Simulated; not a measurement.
**C$_{8}$H$_{11}$Ga (GaMe2Ph): density, localisation and related maps**

Input

```
crystal:
  periodic: [false, false, false]
  atoms:
    - {symbol: Ga, position_ang: [0.770238, 1.370001, -0.003393]}
    - {symbol: C, position_ang: [2.745930, 1.338421, 0.174266]}
    - {symbol: H, position_ang: [3.192222, 0.538323, -0.451591]}
    - {symbol: H, position_ang: [3.020673, 1.115802, 1.227837]}
    - {symbol: H, position_ang: [3.211263, 2.305787, -0.099233]}
    - {symbol: C, position_ang: [-0.284057, 3.040882, -0.183824]}
    - {symbol: H, position_ang: [-1.186241, 3.016786, 0.461683]}
    - {symbol: H, position_ang: [-0.639516, 3.144189, -1.231622]}
    - {symbol: H, position_ang: [0.306833, 3.944421, 0.064205]}
    - {symbol: C, position_ang: [-0.198382, -0.352381, 0.001366]}
    - {symbol: C, position_ang: [-1.598850, -0.405673, -0.195702]}
    - {symbol: C, position_ang: [-2.290283, -1.627799, -0.197957]}
    - {symbol: C, position_ang: [-1.589405, -2.828024, 0.005809]}
    - {symbol: C, position_ang: [-0.199320, -2.801971, 0.206481]}
    - {symbol: C, position_ang: [0.484691, -1.575690, 0.201122]}
    - {symbol: H, position_ang: [-2.164948, 0.528543, -0.350410]}
    - {symbol: H, position_ang: [-3.380719, -1.647252, -0.354925]}
    - {symbol: H, position_ang: [-2.129016, -3.788378, 0.007453]}
    - {symbol: H, position_ang: [0.351381, -3.742956, 0.365639]}
    - {symbol: H, position_ang: [1.577485, -1.573032, 0.352786]}
basis:
  gaussian: {orbitals: def2-TZVP, initial_orbitals: start.molden}
hamiltonian: {xc: pbe0, dispersion: d4}
scf: {omitted_lower_state_checks: [starts]}
output: {forces: true, orbitals: {seedname: orbitals}}
```

Launched as:

```sh
dft run in.yaml --threads 2 --pin off --events-out ev --progress --plain --max-ram 32768MiB --backend cuda --devices 0, --max-vram 18GiB
```

Geometry: PBE-D4/def2-SVP; not at a stationary point (largest force 0.6 eV/Å).

The calculation used RKS PBE0-D4/def2-TZVP.

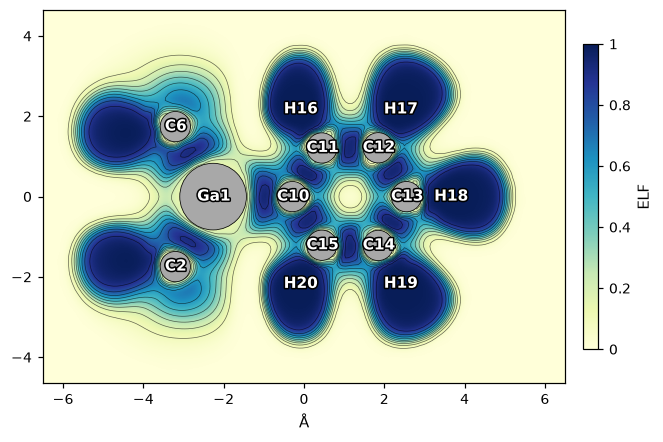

Figure 1. Electron localisation function on the plane of atoms C13, C12 and H17. Grey discs cover the atomic cores.

Question: Interpret the plot.

Answer: The plane passes through Ga, C and H nuclei. C–C (1.40 Å): the ELF peaks at about 0.95 between the atoms; localised, covalent bonding. C–Ga (1.98 Å): the ELF peaks at about 0.95 in the valence shell of C, 0.7 Å from its nucleus, and is about 0.55 at the midpoint. C–H (1.10 Å): the ELF climbs to about 1 towards the hydrogen, as it does in any bond to H: a covalent bond by its length.

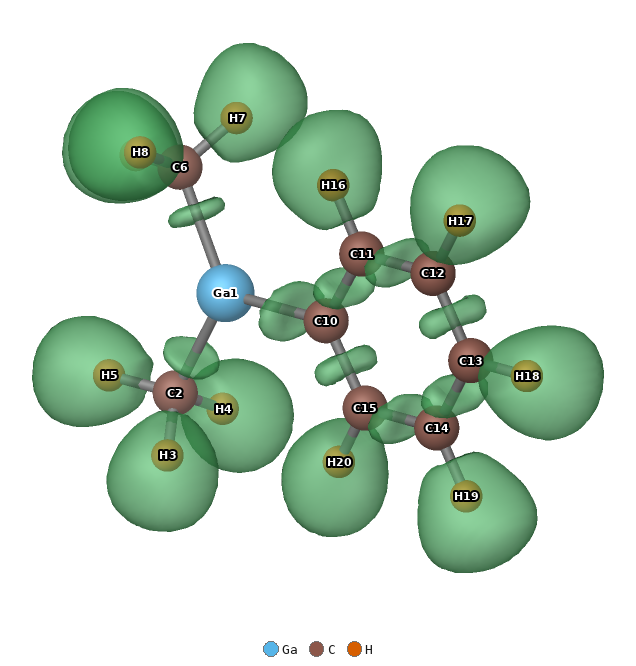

Figure 2. Isosurface of the ELF at 0.85 (green), seen at an oblique angle. Core shells and regions of very low density are left out.

Question: Identify the bonds, lone pairs and shells in this picture.

Answer: At this value the surface marks out six regions between bonded C–C atoms (shared pairs), eleven regions around hydrogen nuclei and three lobes of the valence shell of C pointing towards Ga (polar bonds).

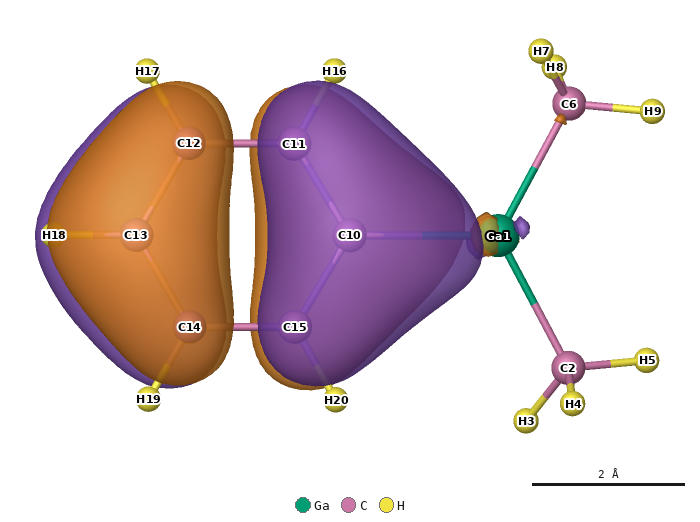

Figure 3. The HOMO−1 at ±0.06 Å⁻³ᐟ² (orange and purple are the two phases), seen at a tilt.

Question: Where does this orbital lie, and at what energy?

Answer: By Hirshfeld shares it lies mainly on C10 (about 25 %), C13 (about 25 %), C15 (about 10 %), C11 (about 10 %), C14 (about 10 %) and C12 (about 10 %). Its energy is −7.21 eV.

Cost: the PBE0-D4/def2-TZVP single point behind this (20 atoms in its input) needed 8.5 s on one NVIDIA H100 GPU, with 2 threads of AMD EPYC 7R13. The host and GPU were shared, and the program was a development build.
